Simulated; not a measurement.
Band-structure calculation, with input and output: WS$_{2}$

WS$_{2}$ (slab, 3 atoms in the cell), computed with DFT PBE+D3(BJ), scalar-relativistic, plane waves, PAW, no spin polarisation.

It belongs to a series of runs on one base structure; here: field of +0.10 V/A along the normal, atoms held. Figures and captions count atoms from 1; the log counts them from 0 in places.

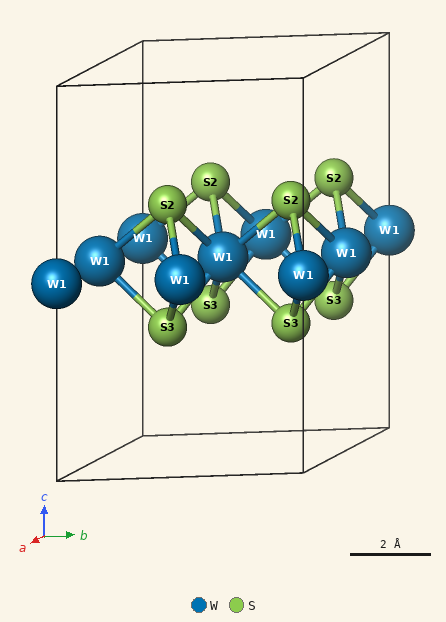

Fig. 1: The structure as given in the input (ball-and-stick view of the 2 × 2 repeat of the cell, with the vacuum cut short, seen slightly off an axis; atoms are numbered from 1 in the order of the input).

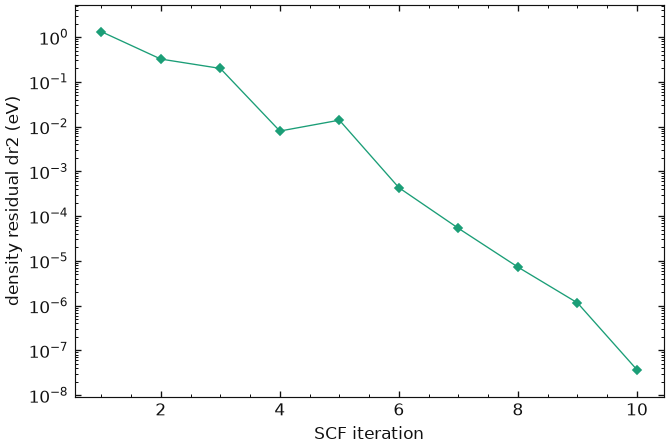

Fig. 2: Convergence of the self-consistent field: density residual dr2 against the SCF iteration. The residual falls almost steadily, with no more than small rises.

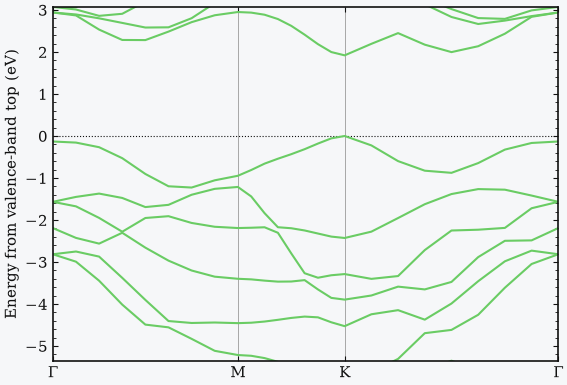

Fig. 3: Band structure along Γ–M–K–Γ, with energies from the valence-band top. There is a gap of 1.92 eV on this path, direct, at K.

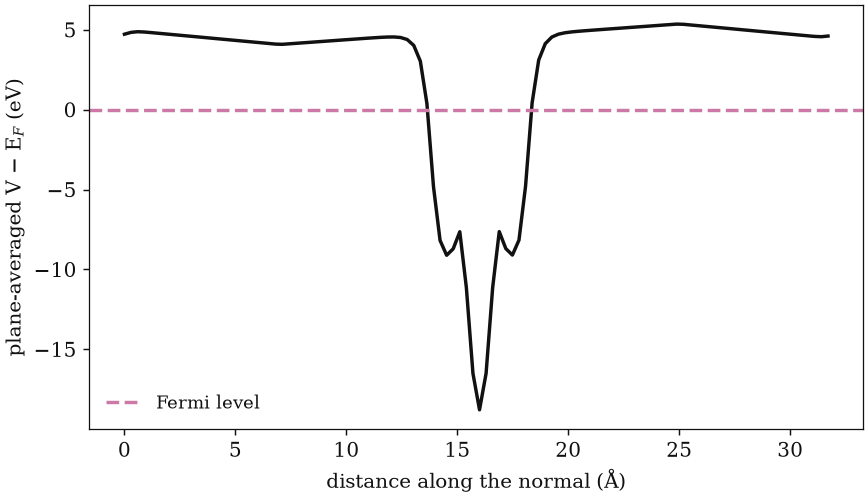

Fig. 4: Plane average of the electrostatic potential energy of an electron across the cell, from the Fermi level.

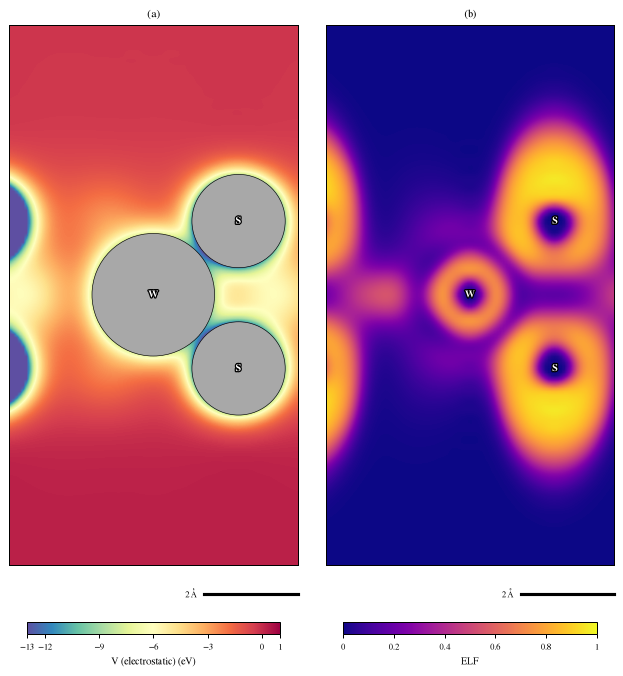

Fig. 5: (a) electrostatic potential (local pseudopotential plus Hartree) felt by an electron; (b) electron localisation function on the (110) plane of the calculation cell, a cut from vacuum to vacuum. Grey discs, where drawn, cover atomic cores. The section cuts through W and S sites. W–S (2.41 Å): the ELF is about 0.50 at the midpoint. The strong features right at W lie inside the PAW spheres (semicore, d or f shells) and say nothing about bonding. In a PAW calculation such maps are meaningful between the atoms, not at the nuclei.

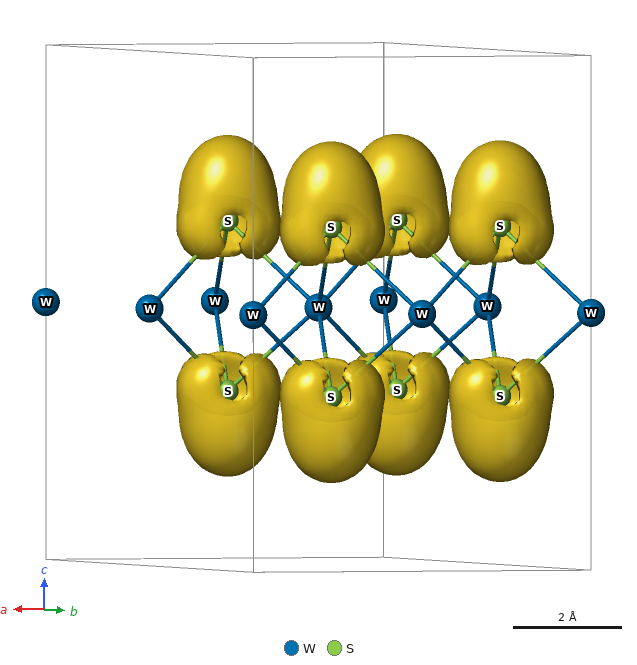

Fig. 6: Isosurface of the electron localisation function at 0.8 (yellow), seen at an oblique angle. Core shells and regions of very low density are left out. Sticks mark near contacts. Counts are for one cell; the picture repeats the cell along the surface. Profiles from the grid: W–S (2.41 Å): the ELF is about 0.50 at the midpoint.

The input that produced these results follows, with the program's output.

## Input
```yaml
crystal:
  lattice:
    - [3.1594832942, 0.0, 0.0]
    - [-1.5797416471, 2.7361927956, 0.0]
    - [0.0, 0.0, 32.0]
  atoms:
    - { symbol: W, position: [0.0, 0.0, 0.5] }
    - { symbol: S, position: [0.3333333333, 0.6666666667, 0.5492465701] }
    - { symbol: S, position: [0.3333333333, 0.6666666667, 0.4507534299] }
  periodic: [true, true, false]
basis:
  ecutwfc: 420
kpoints:
  mp_grid: { grid: [12, 12, 1] }
  band_path:
    path:
      - [0, 0, 0]
      - [0.5, 0, 0]
      - [0.3333333333333, 0.3333333333333, 0]
      - [0, 0, 0]
    npoints: 8
hamiltonian:
  xc: pbe
  dispersion: d3bj
scf:
  occupations: { method: gaussian, width: 0.02 }
output:
  forces: true
  stress: true
  eigenvalues: true
  write_density: true
  write_potential: true
  elf: true
  volumetric_format: npy
efield:
  axis: 3
  amplitude: 0.1
```

Launch command:
```bash
dft run input.yaml --threads 1 --pin off --max-ram 2560MiB --backend cpu --events-out ev --progress --plain --runs-dir out
```

## The program's output
```
Engine: dft, x86_64-unknown-linux-gnu
Pseudopotentials: kind: paw
Pseudopotential: W, paw, valence charge 14, recommended cutoff 420 eV (normal), W.paw
Pseudopotential: S, paw, valence charge 6, recommended cutoff 420 eV (normal), S.paw
Functional definition: PBE
  parameter kappa = 0.804
  parameter beta = 0.06672455060314922
  exchange = pbe_x(kappa = kappa, mu = beta*pi^2/3)
  correlation = pbe_c(beta = beta)
Crystal: 3 atoms, lattice volume = 276.639 Å³
Basis set: ecut = 420 eV, 5339 PW (Γ), exchange–correlation on 48×48×432 points (8 copies of the dense FFT grid, shifted against one another)
Bands: 17, of which v1, the nominal top of the filled ones, is band 13 counted from 1 (12 counted from 0)
Symmetry: 6 space group operations
k-points: 19 of 144 (time reversal used)
Non-local potential: W, projectors of the file, l = 0: 3, l = 1: 2, l = 2: 2, l = 3: 1
Non-local potential: S, projectors of the file, l = 0: 2, l = 1: 2, l = 2: 2
PAW form: soft (Blöchl's): semilocal exchange-correlation on the pseudo side does not see the compensation charge
PAW one-centre angular grid: W, 590 points (default); XC on 64 Gauss nodes
PAW one-centre angular grid: S, 110 points (default); XC on 64 Gauss nodes
Initial density: superposition of atomic densities (neutral atoms: chi_scale 0, normalization atom, screened)
Initial wavefunctions: pseudopotential atomic-orbital guess
Functional: x = pbe(κ = 0.804, μ = 0.2195149727645171), c = pbe(β = 0.06672455060314922)
SCF iter   1: F=—  HF=-12192.762324 eV  |F-HF|=—  |Δ(HF+E_count)|=         —  Δρ=2.07e-2  dr2=1.32e0  ethr=3.10e-3  p=0.026 e·Å  V_vac-E_F(+/−)=6.36/5.17 eV  ⟨swp⟩=17.0  Hψ=3432  notcnv=0
efield: sawtooth ramp at fractional position 0.7812 (placed from the atoms, in the widest stretch of the axis that holds none; the zero of the levels goes with the place), width 0.4375; the density the first Hamiltonian is built on has a dipole p = 0.026 e·Å; `efield.dipole_correction` is off, so that where the cell repeats along the axis the dipole's images put a field D = 1.68e-2 V/Å through it; the planar-averaged density in the ramp window peaks in size at 1.2e-6 e/Å³
preconditioner: auto → Resta (q_TF=auto, 1.840 Å⁻¹)  ε∞=2.1  [insulator: Δε(μ)=1.921 eV  Ē_g=9.093 eV  σ=0.020 eV  W_gap=1.00  n_scr=18 (ndim 8)  ℏωp=9.5 eV  f_vac=0.773  D(μ)=0.00/eV (n_scr^D=0)  ε∞_Penn≈2.1  vacuum switching on, ρ_ref=6.0e-3 e/Å³]
SCF iter   2: F=—  HF=-12192.404935 eV  |F-HF|=—  |Δ(HF+E_count)|=   3.57e-1  Δρ=8.86e-3  dr2=3.22e-1  ethr=3.10e-3  p=0.023 e·Å  V_vac-E_F(+/−)=6.06/4.82 eV  ⟨swp⟩=3.9  Hψ=932  notcnv=0
SCF iter   3: F=—  HF=-12192.389473 eV  |F-HF|=—  |Δ(HF+E_count)|=   1.55e-2  Δρ=6.22e-3  dr2=1.99e-1  ethr=1.24e-3  p=0.027 e·Å  V_vac-E_F(+/−)=5.18/4.01 eV  ⟨swp⟩=3.5  Hψ=695  notcnv=0
SCF iter   4: F=—  HF=-12192.358410 eV  |F-HF|=—  |Δ(HF+E_count)|=   3.11e-2  Δρ=2.04e-3  dr2=7.94e-3  ethr=7.65e-4  p=0.023 e·Å  V_vac-E_F(+/−)=5.43/4.18 eV  ⟨swp⟩=2.9  Hψ=690  notcnv=0
SCF iter   5: F=—  HF=-12192.361054 eV  |F-HF|=—  |Δ(HF+E_count)|=   2.64e-3  Δρ=8.19e-4  dr2=1.39e-2  ethr=3.05e-5  p=0.031 e·Å  V_vac-E_F(+/−)=5.26/4.17 eV  ⟨swp⟩=4.0  Hψ=912  notcnv=0
SCF iter   6: F=—  HF=-12192.359767 eV  |F-HF|=—  |Δ(HF+E_count)|=   1.29e-3  Δρ=3.86e-4  dr2=4.31e-4  ethr=3.05e-5  p=0.024 e·Å  V_vac-E_F(+/−)=5.31/4.09 eV  ⟨swp⟩=3.3  Hψ=538  notcnv=0
SCF iter   7: F=—  HF=-12192.359741 eV  |F-HF|=—  |Δ(HF+E_count)|=   2.64e-5  Δρ=1.01e-4  dr2=5.33e-5  ethr=1.66e-6  p=0.025 e·Å  V_vac-E_F(+/−)=5.30/4.08 eV  ⟨swp⟩=3.5  Hψ=780  notcnv=0
SCF iter   8: F=—  HF=-12192.359697 eV  |F-HF|=—  |Δ(HF+E_count)|=   4.37e-5  Δρ=3.96e-5  dr2=7.25e-6  ethr=2.05e-7  p=0.024 e·Å  V_vac-E_F(+/−)=5.30/4.08 eV  ⟨swp⟩=2.7  Hψ=556  notcnv=0
SCF iter   9: F=—  HF=-12192.359696 eV  |F-HF|=—  |Δ(HF+E_count)|=   1.23e-6  Δρ=1.64e-5  dr2=1.15e-6  ethr=2.79e-8  p=0.024 e·Å  V_vac-E_F(+/−)=5.30/4.08 eV  ⟨swp⟩=2.9  Hψ=662  notcnv=0
SCF iter  10: F=-12192.359695 eV  HF=-12192.359695 eV  |F-HF|=2.69e-8  |Δ(HF+E_count)|=   2.38e-7  Δρ=2.95e-6  dr2=3.68e-8  ethr=3.85e-10  p=0.024 e·Å  V_vac-E_F(+/−)=5.30/4.08 eV  ⟨swp⟩=17.7  Hψ=4405  notcnv=0
SCF 1 converged in 10 iterations: F = -12192.359695 eV  dr2 = 3.68e-8
  greatest PAW one-centre occupation: 1.000 electrons in one spin orbital (limit 2), on the W atom at site 0 (counted from 0), in its partial waves of l = 0
NSCF: frozen V_eff on 25 k-points
efield: sawtooth ramp at fractional position 0.7812 (kept from the solve that this one continues, or follows in the run), width 0.4375; the density the first Hamiltonian is built on has a dipole p = 0.024 e·Å; `efield.dipole_correction` is off, so that where the cell repeats along the axis the dipole's images put a field D = 1.60e-2 V/Å through it; the planar-averaged density in the ramp window peaks in size at 1.2e-6 e/Å³
SCF converged after 10 iterations
Free energy (F): -12192.359695 eV
Harris-Foulkes:  -12192.359695 eV  (|F-HF|=2.69e-8)
Internal energy: -12192.359695 eV  (E = F + TS)
E sigma→0 (E₀):  -12192.359695 eV
Fermi energy:    -4.727863 eV
Dipole field:    D = 0.015990 V/Å  (p = 0.024445 e·Å, saw-weighted)
Work function:   not extracted (applied field tilts the vacuum); planar V_es + V_field profile in the machine report
Levels:          The Fermi level and band energies are counted from a zero that moves with the ramp; work functions are not
--- Per-component energies (eV) ---
  E_band       = -622.113479
  E_kinetic    = 666.308220
  E_local      = -48005.954644  (includes V_loc(G=0)·N_el)
  E_nonlocal   = 57.290804
  E_hartree    = 23605.146906
  E_xc         = -462.123488
  E_vxc        = -414.962747  (∫ρ·V_xc dr)
  E_paw        = -9763.128050  (= ΣΔE_a)
  E_vpaw       = -135.091928  (= ΣTr[D̂ρ^β])
  E_aug_tail   = -0.000062  (compensation charges beyond the density's cutoff)
  E_efield     = -0.002445  (sawtooth field / dipole correction)
  E_vefield    = -0.002445  (∫n·V_field dr)
  E_ewald      = 21711.032670
  E_disp       = -0.929606  (pairwise vdW)
  E_smearing   = -0.000000  (= −TS)
  E_closure    = -0.000000  (closes the sum)
  Σ components = -12192.359695   (vs F -12192.359695, Δ=0.00e0)
--- Forces (eV/Å), atoms counted from 1 ---
  atom   1  W      0.00000000     0.00000000    -0.00497062
  atom   2  S      0.00000000    -0.00000000     0.00554175
  atom   3  S      0.00000000    -0.00000000    -0.00057041
  max |Σ_I F_I| component: 7.15e-7 eV/Å
--- 2D stress c σ (N/m, compression-positive) ---
        0.003649       0.000000       0.000000
        0.000000       0.003649       0.000000
        0.000000       0.000000       0.000000
  P = ½ c Tr σ = 0.0036 N/m
--- Band table (eV; the first three rows and the last of 19) ---
  k-point 0: bands = ["-79.6171", "-43.9119", "-43.7342", "-43.7342", "-20.5178", "-18.8838", "-12.1080", "-8.5030", "-8.5030", "-7.8804", "-7.2551", "-7.2551", "-5.8191", "-2.7482", "-2.7482", "-2.6153", "-2.6153"]
  k-point 1: bands = ["-79.6159", "-43.9075", "-43.7589", "-43.7400", "-20.4004", "-18.8399", "-11.9671", "-8.8071", "-8.3876", "-8.2509", "-7.4400", "-7.0931", "-5.8682", "-2.9136", "-2.8497", "-2.7199", "-2.5315"]
  k-point 2: bands = ["-79.6125", "-43.8953", "-43.8258", "-43.7555", "-20.0658", "-18.7152", "-11.5878", "-9.5100", "-8.8927", "-8.0701", "-7.8698", "-7.1099", "-6.1105", "-3.3447", "-2.9430", "-2.8390", "-2.0383"]
  k-point 18: bands = ["-79.5961", "-44.0018", "-43.9669", "-43.8367", "-18.0002", "-17.9269", "-11.5121", "-11.0879", "-10.2151", "-9.5832", "-8.9751", "-8.1159", "-5.6876", "-3.7682", "-2.3939", "-1.6161", "-0.0484"]
```

## Summary

```json
{"quantity": "outcome", "value": "converged"}
{"quantity": "electrons treated", "value": "26"}
{"quantity": "free energy", "value": "−12192.3597 eV"}
{"quantity": "Fermi energy", "value": "−4.728 eV"}
{"quantity": "gap on the k-point mesh", "value": "1.92 eV"}
{"quantity": "gap on the band path", "value": "1.92 eV"}
{"quantity": "largest force (length of the vector)", "value": "0.006 eV/Å"}
{"quantity": "hardware", "value": "1 thread of Intel Xeon (Granite Rapids), 32 GiB of memory available, shared host"}
{"quantity": "wall time", "value": "9.5 s"}
{"quantity": "peak memory", "value": "0.46 GiB"}
```

Spin–orbit coupling is left out, which matters for W.
